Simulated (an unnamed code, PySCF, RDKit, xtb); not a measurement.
**CH6AlOSi+: a search for the lowest isomer**

Only the formula CH6AlOSi+ is given (charge +1). Aim: find the structure of lowest free energy at 298.15 K, then its properties.

The funnel: GFN2-xTB relaxations, single points with a density functional, relaxations at PBE0-D3(BJ)/pcseg-1, harmonic vibrations, and a last energy at a higher level. All values are calculated.

7 further runs of the same task are left out: 7 set aside as unsound or not needed.

### Step 1. Drawing up candidates

A program enumerates the bonding patterns with one Lewis structure each (two rings at most, one unusual centre or charged pair), with their diastereomers. O–O, O–halogen and N–halogen bonds and N–N–N chains are not drawn. That gives 69 candidates.

c022 C[SiH+][O][AlH2]; c023 [CH2+][SiH2][AlH][OH]; c031 [OH2+][Al]1[CH2][SiH2]1; c043 [CH3][Al+][SiH2]O; c070 O[SiH2][CH+][AlH2]; c076 C[O+]1[AlH][SiH2]1; c092 [AlH2][O+]1C[SiH2]1; c121 [OH2+]/[SiH]=[CH]\[AlH2]; c142 [CH3][AlH][O][SiH2+]; c167 [CH3][Al+][O][SiH3]; c180 [SiH3][C@@H]1[OH+][AlH]1; c190 [CH3][AlH][SiH+]O; c209 CO[SiH2][AlH+]; c231 [OH2+][C]([AlH2])=[SiH2]; c257 [AlH+][O]C[SiH3]; c266 [AlH2][O]C[SiH2+]; c270 [OH][Al+][CH2][SiH3]; c297 O[CH+][SiH2][AlH2]; c302 O[CH+][AlH][SiH3]; c305 C=[Si]([OH2+])[AlH2]; c315 [OH2+]/[SiH]=[CH]/[AlH2]; c334 [OH2+]/C=[SiH]/[AlH2]; c336 [CH2+][Si@H](O)[AlH2]; c347 [CH2+][O][AlH][SiH3]; c358 O[C@H]([AlH+])[SiH3]; c377 [AlH+][CH2]O[SiH3]; c382 O[SiH+][CH2][AlH2]; c399 [AlH2][OH+]C=[SiH2]; c400 O[SiH2][CH2][AlH+]; c402 [CH2+][AlH][O][SiH3]; c410 [OH][AlH][CH+][SiH3]; c421 [AlH2][CH2]O[SiH2+]; c428 [OH2+][AlH][CH]=[SiH2]; c464 [AlH2][C@@H]1[OH+][SiH2]1; c473 [OH][AlH][CH2][SiH2+]; c474 O[CH2][Al+][SiH3]; c485 C=[SiH][OH+][AlH2]; c487 [OH2+][C@@H]1[AlH][SiH2]1; c488 [OH2+][Si@@H]1[CH2][AlH]1; c527 [AlH2][Si@@H]1C[OH+]1; and 29 more.

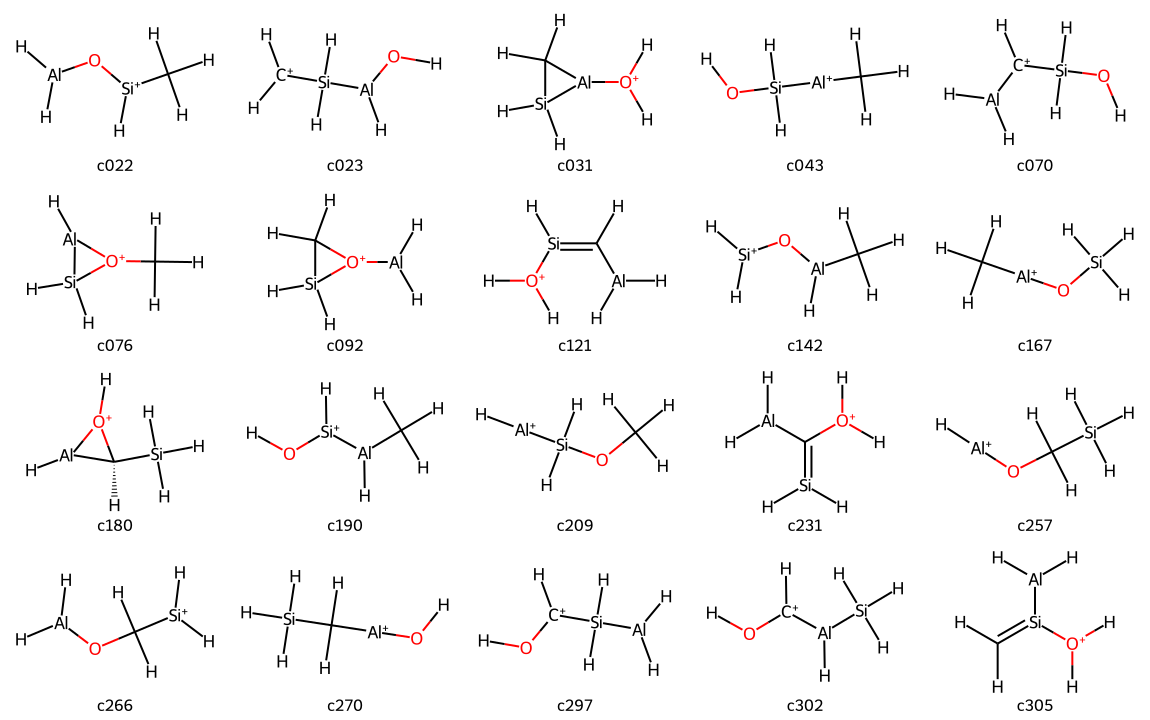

Structural formulas of the candidates (the first 20).

Candidates are built by distance geometry, with a force field where one applies, in up to four conformers (letters a to d). 9 starts with atoms placed at random are added, to find patterns that the rules miss.

### Step 2. Search with GFN2-xTB

All 103 starts are relaxed the same way. One of them, c076a (enumerated, embedded by distance geometry and UFF), in full:

Contents of start.xyz:

```xyz
10
c076a
C     -0.287530     0.613148    -1.252601
Al    -2.473046    -0.871713    -0.792063
O     -0.648390    -0.523769    -0.511912
Si    -1.324186    -0.025007     1.088479
H     -1.029182     1.493708    -1.259758
H     -0.115283     0.315380    -2.252913
H      0.671603     1.019099    -0.847937
H     -3.644573    -1.859859    -1.283995
H     -0.827829    -0.935048     2.110725
H     -1.259587     1.445634     1.267831
```

Command:

```console
$ xtb start.xyz --gfn 2 --opt --chrg 1
```

Log, cut to the lines that bear on the results:

```text
* xtb version 6.7.1
[...]
          :  # basis functions                  34          :
[...]
          :  # electrons                        22          :
[...]
          :  Hamiltonian                  GFN2-xTB          :
[...]
          :  net charge                          1          :
          :  unpaired electrons                  0          :
[...]
   *** convergence criteria satisfied after 15 iterations ***
[...]
   *** GEOMETRY OPTIMIZATION CONVERGED AFTER 34 ITERATIONS ***
[...]
   *** convergence criteria satisfied after 3 iterations ***
[...]
         ::                     SUMMARY                     ::
         :::::::::::::::::::::::::::::::::::::::::::::::::::::
         :: total energy             -11.690261969161 Eh    ::
         :: gradient norm              0.000301812480 Eh/a0 ::
         :: HOMO-LUMO gap              2.385152280035 eV    ::
         ::.................................................::
         :: SCC energy               -11.795569443846 Eh    ::
         :: -> isotropic ES            0.141645949260 Eh    ::
         :: -> anisotropic ES         -0.009012484210 Eh    ::
         :: -> anisotropic XC         -0.016427874372 Eh    ::
         :: -> dispersion             -0.004108644852 Eh    ::
         :: repulsion energy           0.105307474685 Eh    ::
         :: add. restraining           0.000000000000 Eh    ::
         :: total charge               1.000000000000 e     ::
         :::::::::::::::::::::::::::::::::::::::::::::::::::::
[...]
        11        2.0000           -0.5803635             -15.7925 (HOMO)
        12                         -0.4927108             -13.4073 (LUMO)
[...]
          | TOTAL ENERGY              -11.690261969161 Eh   |
          | GRADIENT NORM               0.000301812480 Eh/α |
          | HOMO-LUMO GAP               2.385152280035 eV   |
           -------------------------------------------------
[...]
```

### Step 3. What the search left

103 of the 103 relaxations converged; 32 ended on a minimum already found. 71 distinct structures remain, the lowest 22 here:

| label | start | SMILES after | spin | energy (kcal/mol) | note |
| --- | --- | --- | --- | --- | --- |
| c830b | drawn | C[SiH+][O][AlH2] | singlet | 0.0 | bonds changed |
| c554a | drawn | [CH3][AlH][O][SiH2] ‡ | singlet | 4.6 | bonds changed |
| c142a | drawn | [CH3][AlH][O][SiH2] ‡ | singlet | 4.8 |  |
| c167a | drawn | [CH3][Al][O][SiH3] ‡ | singlet | 11.7 |  |
| c627b | drawn | [CH3][SiH2][O][AlH] ‡ | singlet | 24.9 |  |
| c574a | drawn | C[SiH+][AlH][OH] | singlet | 26.6 | bonds changed |
| c677a | drawn | [CH3][SiH2][Al][OH] ‡ | singlet | 28.8 |  |
| c955a | drawn | [CH3][Si]1[OH][AlH2]1 ‡ | singlet | 32.3 | bonds changed |
| c410b | drawn | [OH][AlH][CH2][SiH2+] | singlet | 33.1 | bonds changed |
| c400b | drawn | [OH][AlH][CH2][SiH2+] | singlet | 33.4 | bonds changed |
| c473a | drawn | [OH][AlH][CH2][SiH2+] | singlet | 33.4 |  |
| c529a | drawn | [CH3][Al]([OH])[SiH2+] | singlet | 33.7 | bonds changed |
| c974 | random | [CH3][AlH][O][Si].[H][H] ‡ | singlet | 33.9 | loosely bound |
| c904a | drawn | [CH3][O][Al][SiH3] ‡ | singlet | 36.8 |  |
| c598a | drawn | [CH3][O]1[AlH2][SiH]1 ‡ | singlet | 38.5 | bonds changed |
| c209a | drawn | C[O][AlH][SiH2+] | singlet | 39.1 | bonds changed |
| c190b | drawn | [CH3][AlH]1[OH][SiH]1 ‡ | singlet | 39.4 | bonds changed |
| c270a | drawn | [OH][Al][CH2][SiH3] ‡ | singlet | 43.9 |  |
| c130 | random | [CH3][Si][OH][AlH2] ‡ | singlet | 44.0 |  |
| c092a | drawn | [AlH2][O+]1C[SiH2]1 | singlet | 46.9 |  |
| c044 | random | [CH2]1[AlH2][OH][SiH]1 ‡ | singlet | 49.6 |  |
| c336a | drawn | O[SiH+][CH2][AlH2] | singlet | 52.5 | bonds changed |

‡ marks the bonded skeleton alone, with all bonds drawn single: no Lewis structure was assigned that passes a check against the bond lengths.

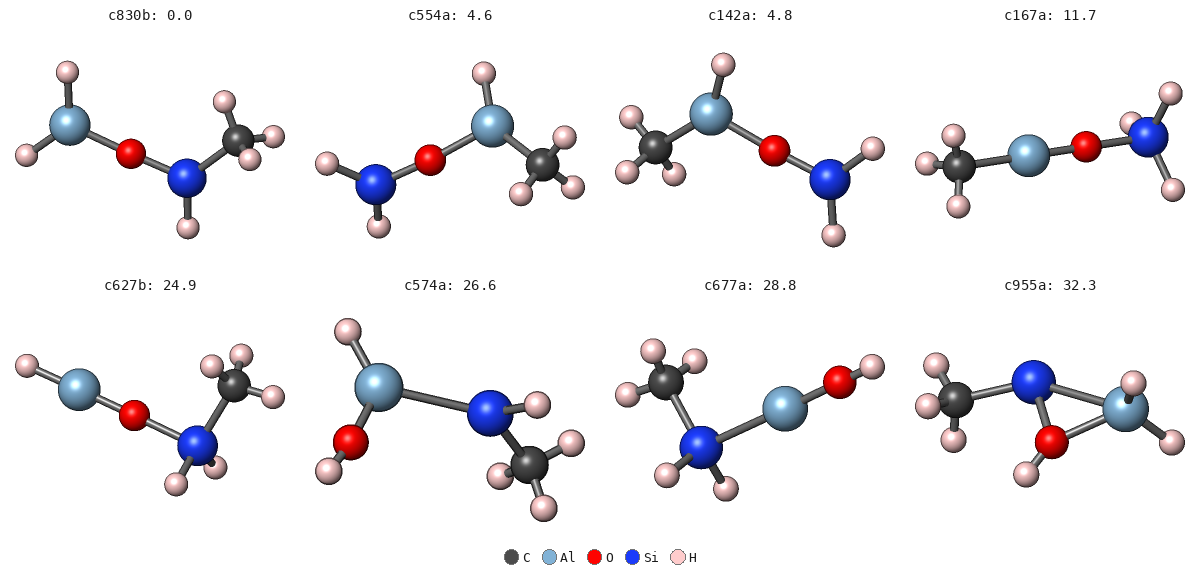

The 8 lowest minima that did not fall apart, with their GFN2-xTB energies in kcal/mol.

### Step 4. Single points on the low minima

A choice of the minima (the low ones first, few conformers of a pattern, up to a cap) and the lowest that fell apart get a single point at r2SCAN-D4/def2-SVP on the tight-binding geometry, and one at HF/STO-3G for comparison. The lowest singlets are also tried as triplets at the same geometry (label ending in t). The first, c830b:

Contents of input.yaml:

```yaml
crystal:
  periodic: [false, false, false]
  atoms:
    - {symbol: C, position_ang: [-0.712417, 0.445871, -2.261948]}
    - {symbol: Al, position_ang: [-2.289169, -0.577044, 1.805517]}
    - {symbol: O, position_ang: [-1.107971, -0.097813, 0.613148]}
    - {symbol: Si, position_ang: [-0.075801, 0.334847, -0.505375]}
    - {symbol: H, position_ang: [-1.722172, 0.024282, -2.334218]}
    - {symbol: H, position_ang: [-0.070873, -0.087694, -2.965851]}
    - {symbol: H, position_ang: [1.232925, 0.577821, 0.071770]}
    - {symbol: H, position_ang: [-0.758589, 1.480261, -2.609875]}
    - {symbol: H, position_ang: [-3.667444, -0.884559, 1.234914]}
    - {symbol: H, position_ang: [-1.823954, -0.632577, 3.254057]}
basis:
  gaussian:
    orbitals: def2-SVP
total_charge: 1
hamiltonian:
  xc: r2scan
  dispersion: d4
scf:
  lower_state_search: off
```

Command:

```console
$ dft run input.yaml --threads 2 --pin off --max-ram 4350MiB --events-out events.jsonl --progress --plain --runs-dir runs
```

Log, cut to the lines that bear on the results:

```text
Warning: RAYON_NUM_THREADS=2 ignored (pool sized by the plan → 2); use --threads N
Functional definition: r2SCAN
  name "r2SCAN"
[...]
1038 factors; their error is unknown
[...]
mean field -17640.63731074 eV, -648.2814639162 hartree, gradient 3.0e-6 eV, S^2 0.000000; 0 other end points of the search recorded, 0 dependent functions left out
reference -17640.63732373 eV, -648.2814643936 hartree; 23, 23 occupied and 71, 71 virtual orbitals, 1038 factors
Total energy: -17640.67790656 eV, -648.2829557850 hartree
Checks for a lower state left out: stability, starts, cluster_reference, orbital_swaps, neighbouring_geometries, increment
```

Wall time 1.6 s (2 threads of Arm Neoverse V1, shared host).

Relative energies in kcal/mol, each column from its lowest structure that stays in one piece:

| label | SMILES | spin | GFN2-xTB | HF/STO-3G | r2SCAN-D4/def2-SVP |
| --- | --- | --- | --- | --- | --- |
| c167a | [CH3][Al][O][SiH3] ‡ | singlet | 11.7 | 0.0 | 0.0 |
| c830b | C[SiH+][O][AlH2] | singlet | 0.0 | 13.4 | 8.2 |
| c627b | [CH3][SiH2][O][AlH] ‡ | singlet | 24.9 | 8.9 | 9.4 |
| c677a | [CH3][SiH2][Al][OH] ‡ | singlet | 28.8 | 18.6 | 12.7 |
| c554a | [CH3][AlH][O][SiH2] ‡ | singlet | 4.6 | 16.0 | 13.5 |
| c142a | [CH3][AlH][O][SiH2] ‡ | singlet | 4.8 | 18.3 | 15.0 |
| c574a | C[SiH+][AlH][OH] | singlet | 26.6 | 46.8 | 38.5 |
| c891 | [CH3][O]([Al])[SiH].[H][H] ‡ | singlet | 99.5 | 60.6 | 81.1 |
| c830bt | C[SiH+][O][AlH2] | triplet | – | – | 101.5 |
| c167at | [CH3][Al][O][SiH3] ‡ | triplet | – | – | 117.3 |
| c627bt | [CH3][SiH2][O][AlH] ‡ | triplet | – | – | 131.2 |

‡ marks the bonded skeleton alone, with all bonds drawn single: no Lewis structure was assigned that passes a check against the bond lengths.

### Step 5. A second chance for lost patterns

Some ordinary bonding patterns rearranged or fell apart under GFN2-xTB. Their starts are relaxed at r2SCAN-D4/def2-SVP instead (label ending in r). The first, c043ar:

Contents of input.yaml:

```yaml
crystal:
  periodic: [false, false, false]
  atoms:
    - {symbol: C, position_ang: [-2.299647, 0.030858, -1.696017]}
    - {symbol: Al, position_ang: [-0.554919, -0.080388, -0.763060]}
    - {symbol: O, position_ang: [2.504165, 1.080693, 0.003358]}
    - {symbol: Si, position_ang: [1.499281, -0.277153, 0.328915]}
    - {symbol: H, position_ang: [-2.309425, -0.517163, -2.598800]}
    - {symbol: H, position_ang: [-3.126373, -0.321415, -1.031470]}
    - {symbol: H, position_ang: [-2.535068, 1.121685, -1.888140]}
    - {symbol: H, position_ang: [2.246428, -1.472420, -0.175027]}
    - {symbol: H, position_ang: [1.330583, -0.407305, 1.775473]}
    - {symbol: H, position_ang: [2.665904, 1.085401, -0.945614]}
basis:
  gaussian:
    orbitals: def2-SVP
total_charge: 1
scf:
  lower_state_search: "off"
relax:
  f_tol: 0.01
hamiltonian:
  xc: r2scan
  dispersion: d4
```

Command:

```console
$ dft run input.yaml --threads 2 --pin off --max-ram 4350MiB --events-out events.jsonl --progress --plain --runs-dir runs
```

Log, cut to the lines that bear on the results:

```text
Warning: RAYON_NUM_THREADS=2 ignored (pool sized by the plan → 2); use --threads N
[...]
Functional definition: r2SCAN
  name "r2SCAN"
[...]
1038 factors; their error is unknown
[...]
mean field -17639.19447825 eV, -648.2284408001 hartree, gradient 4.1e-6 eV, S^2 0.000000; 0 other end points of the search recorded, 0 dependent functions left out
[...]
reference -17639.19448972 eV, -648.2284412218 hartree; 23, 23 occupied and 71, 71 virtual orbitals, 1038 factors
[...]
Atom 6 at    -2.173690     1.323740    -1.639444 Å, force    -0.005042     0.000718    -0.002331 eV/Å
Atom 7 at     2.549458    -1.669125     0.052114 Å, force     0.002004    -0.003871    -0.002718 eV/Å
Atom 8 at     1.842299    -0.152658     1.870724 Å, force     0.003081     0.002409     0.002715 eV/Å
Atom 9 at     1.810342     1.270396    -1.011822 Å, force     0.005920     0.002792     0.000831 eV/Å
Dipole moment:     0.076923     0.149068    -0.096905 e Å
Checks for a lower state left out: stability, starts, cluster_reference, orbital_swaps, neighbouring_geometries, increment
```

It took 73 s on 2 threads of Arm Neoverse V1, shared host.

Energies at r2SCAN-D4/def2-SVP after that relaxation, from the lowest structure of the screen (which was not relaxed at this level):

| label | SMILES | spin | energy (kcal/mol) |
| --- | --- | --- | --- |
| c043ar | [CH3][Al]1[OH+][SiH2]1 | singlet | 16.3 |
| c190ar | [CH3][AlH][SiH+]O | singlet | 40.7 |

(Continued in part 2 of 3.)
